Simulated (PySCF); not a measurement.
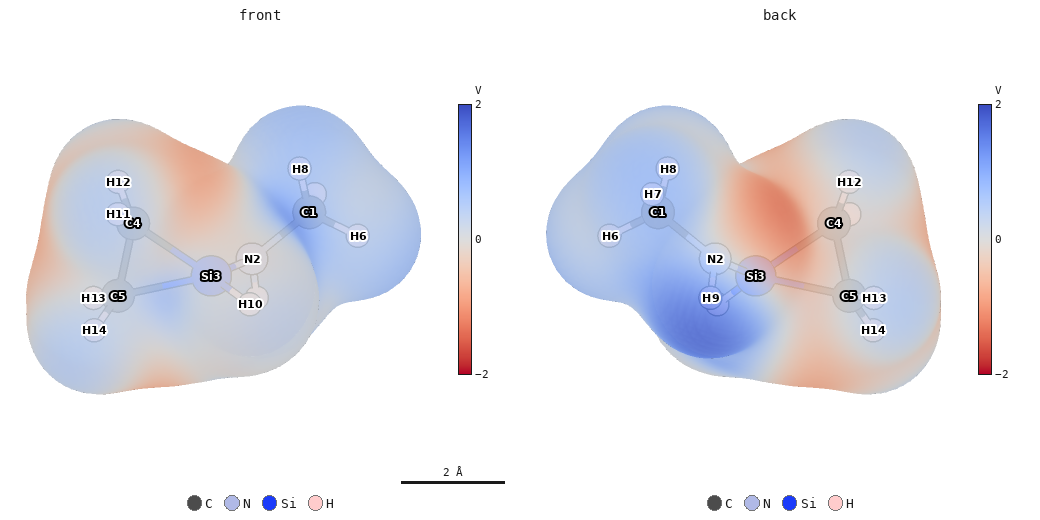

The picture shows: C3H9NSi. The electrostatic potential painted on the density surface at 0.002 e/bohr³, seen from the front and from behind; the colour scale runs from red (negative) to blue (positive).

Geometry: GFN2-xTB.

All numbers below come from PySCF, wB97X-D/def2-SVPD, SCF density, gas phase.

Input file:

```
{"job": {"kind": "uv", "xc": "wB97X-D", "basis": "def2-SVPD", "nstates": 8, "ntriplets": 3}, "charge": 0, "multiplicity": 1}
C     -2.282741     0.064260     0.375411
N     -1.101308    -0.563572    -0.171533
Si     0.280877     0.338284    -0.645430
C      1.648171     0.501585     0.632039
C      1.909202    -0.567276    -0.446485
H     -2.930115     0.497297    -0.396358
H     -2.864045    -0.666329     0.940880
H     -1.975829     0.861808     1.048394
H     -1.341738    -1.371277    -0.728326
H      0.161233     1.375018    -1.663388
H      2.315682     1.351330     0.616316
H      1.514956     0.123129     1.635643
H      1.940365    -1.588795    -0.097238
H      2.724611    -0.355935    -1.122090
```

Run with:

```sh
OMP_NUM_THREADS=1 python probes_run.py task.json out
```

> Which sites attract a positive test charge, and which a negative one?

A positive charge is drawn to the negative regions and a negative charge to the positive ones. The most negative region (about −1.2 V) lies over N2, the most positive (about +1.6 V) over H9. N2 is a likely acceptor of a hydrogen bond.

The TDDFT wB97X-D/def2-SVPD run behind this (14 atoms in its input) took 34 s (wall time) on one thread of Arm Neoverse V1, with a peak memory of 0.79 GiB. The host was shared with other jobs, which can slow a run.
